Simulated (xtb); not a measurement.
C2BrF5: polarizability calculation

System: C2BrF5 (bromopentafluoroethane).
Method: PTB (xtb 6.7.1 later snapshot).

The geometry comes from this level: GFN2-xTB.

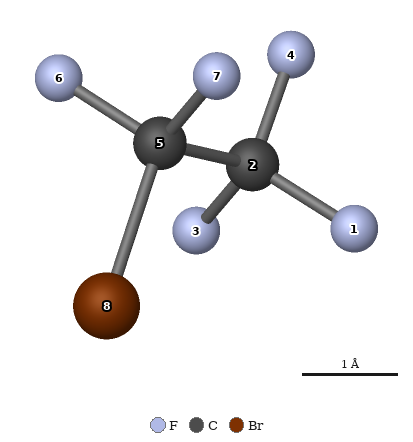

Fig. 1: The input geometry (ball-and-stick view, seen at a tilt; atoms are numbered from 1 in the order of the input). Bond lengths as drawn: Br–C 1.94 Å, C–C 1.55 Å and C–F 1.33 Å.

**Input (input.xyz)**
```
8

F      0.19741    -1.58270    -0.71105
C     -0.20143    -0.31579    -0.70300
F     -1.52616    -0.29515    -0.79539
F      0.29933     0.28370    -1.77773
C      0.26173     0.38979     0.59425
F     -0.13320     1.66220     0.58843
F      1.59183     0.37619     0.67295
Br    -0.48951    -0.51823     2.13154
```

Run on 1 thread of Arm Neoverse V2, 24 GiB of memory available, shared host.

Run as:
```bash
xtb input.xyz --alpha --ptb --chrg 0 -P 1 | tee out.txt
```

**Output**
```
* xtb version 6.7.1
   ID    Z sym.   atoms
    1    9 F      1, 3, 4, 6, 7
    2    6 C      2, 5
    3   35 Br     8

           -------------------------------------------------
          |                Calculation Setup                |
           -------------------------------------------------

          program call               : xtb input.xyz --alpha --ptb --chrg 0 -P 1
          coordinate file            : input.xyz
          omp threads                :                     1

           -------------------------------------------------
          |                      P T B                      |
           -------------------------------------------------

                              @@@ @

          ...................................................
          :                      SETUP                      :
          :.................................................:
          :  # atomic orbitals                 104          :
          :  # shells                           40          :
          :  # electrons                        50          :
          :  # open shells                       0          :
          :  max. iterations                     2          :
          :  Hamiltonian                       PTB          :
          :  PC potential                    false          :
          :  electronic temp.          300.0000000     K    :
          :  -> integral cutoff          0.2500000E+02      :
          :  verbosity level                     2          :
          ...................................................

          --- Calculation progress: ---
              1st iteration...
              2nd iteration...
          --- Two-step SCF done. ---

           -------------------------------------------------
          |                Property Printout                |
           -------------------------------------------------

    * Orbital Energies and Occupations

         #    Occupation            Energy/Eh            Energy/eV
      -------------------------------------------------------------
         1        2.0000           -1.5589905             -42.4223
       ...           ...                  ...                  ...
        13        2.0000           -0.6955291             -18.9263
        14        2.0000           -0.6378965             -17.3580
        15        2.0000           -0.6115283             -16.6405
        16        2.0000           -0.6090765             -16.5738
        17        2.0000           -0.5996419             -16.3171
        18        2.0000           -0.5754249             -15.6581
        19        2.0000           -0.5687046             -15.4752
        20        2.0000           -0.5607055             -15.2576
        21        2.0000           -0.5579121             -15.1816
        22        2.0000           -0.5266239             -14.3302
        23        2.0000           -0.4791956             -13.0396
        24        2.0000           -0.4307041             -11.7201
        25        2.0000           -0.4263480             -11.6015 (HOMO)
        26                          0.0195043               0.5307 (LUMO)
        27                          0.0925054               2.5172
        28                          0.1036991               2.8218
        29                          0.1936872               5.2705
        30                          0.2123627               5.7787
        31                          0.2541241               6.9151
        32                          0.2647728               7.2048
        33                          0.2670084               7.2657
        34                          0.2899379               7.8896
        35                          0.3492522               9.5036
        36                          0.3644231               9.9165
       ...                                ...                  ...
       104                        393.2855119           10701.8435
      -------------------------------------------------------------
                  HL-Gap            0.4458522 Eh           12.1323 eV
             Fermi-level            0.0000000 Eh            0.0000 eV

    * Atomic partial charges (q)     Shell populations (p)
    ------------------------------------------------------------------------------------
      #  sym   q                     1          2          3          4          5
    ------------------------------------------------------------------------------------
      1  F    -0.02881               1.27062    0.44120    3.94075    1.31451    0.06173
      2  C     0.05269               0.49120    0.19229    1.86423    0.56172    0.83787
      3  F    -0.02872               1.27060    0.44116    3.94081    1.31440    0.06175
      4  F    -0.02348               1.27372    0.44049    3.93784    1.30943    0.06200
      5  C    -0.09087               0.53556    0.23283    1.93076    0.68385    0.70787
      6  F    -0.04106               1.27269    0.44290    3.93386    1.32311    0.06851
      7  F    -0.04122               1.27275    0.44296    3.93378    1.32327    0.06847
      8  Br    0.20148               1.37582    0.41178    3.90377    1.01409    0.09307
    ------------------------------------------------------------------------------------
      total:   0.00000

Wiberg/Mayer (AO) data.
largest (>0.10) Wiberg bond orders for each atom

 ---------------------------------------------------------------------------
     #   Z sym  total        # sym  WBO       # sym  WBO       # sym  WBO
 ---------------------------------------------------------------------------
     1   9      1.217 --     2      1.144
     2   6      4.331 --     3      1.145     1      1.144     4      1.132
                             5      0.876
     3   9      1.217 --     2      1.145
     4   9      1.212 --     2      1.132
     5   6      4.312 --     6      1.155     7      1.155     8      1.089
                             2      0.876
     6   9      1.252 --     5      1.155
     7   9      1.252 --     5      1.155
     8  35      1.179 --     5      1.089
 ---------------------------------------------------------------------------

Topologies differ in total number of bonds
Writing topology from bond orders to xtbtopo.mol

 --------------------------------------
    Molecular dipole moment (a.u.)
    X        Y        Z
 --------------------------------------
   -0.0566  -0.0623   0.1891
 --------------------------------------
    Total dipole moment (a.u. / Debye):
    0.2070   0.5261

 --------------------------------------
    Molecular quadrupole tensor: (a.u.)
         X         Y         Z
    X   -1.6250
    Y    1.0955   -1.2604
    Z   -1.0199   -0.9133    2.8854

 --------------------------------------
    Numerical polarizability tensor: (a.u.)
         X         Y         Z
    X   37.7902    1.8874   -4.7546
    Y    1.8874   38.3096   -5.7654
    Z   -4.7546   -5.7654   45.6254
 --------------------------------------
    Total isotropic dipole polarizability (a.u. / Å³):
   40.5751   6.0126

------------------------------------------------------------------------
------------------------------------------------------------------------
 total:
 *  cpu-time:     0 d,  0 h,  0 min,  0.039 sec
 * ratio c/w:     0.999 speedup
 SCF:
 *  cpu-time:     0 d,  0 h,  0 min,  0.038 sec
 * ratio c/w:     0.999 speedup
```

**Summary**

| quantity | value |
| --- | --- |
| outcome | converged |
| electrons treated | 50 |
| HOMO | −11.60 eV |
| LUMO | 0.53 eV |
| dipole moment | 0.53 D |
| peak memory | 0.076 GiB |
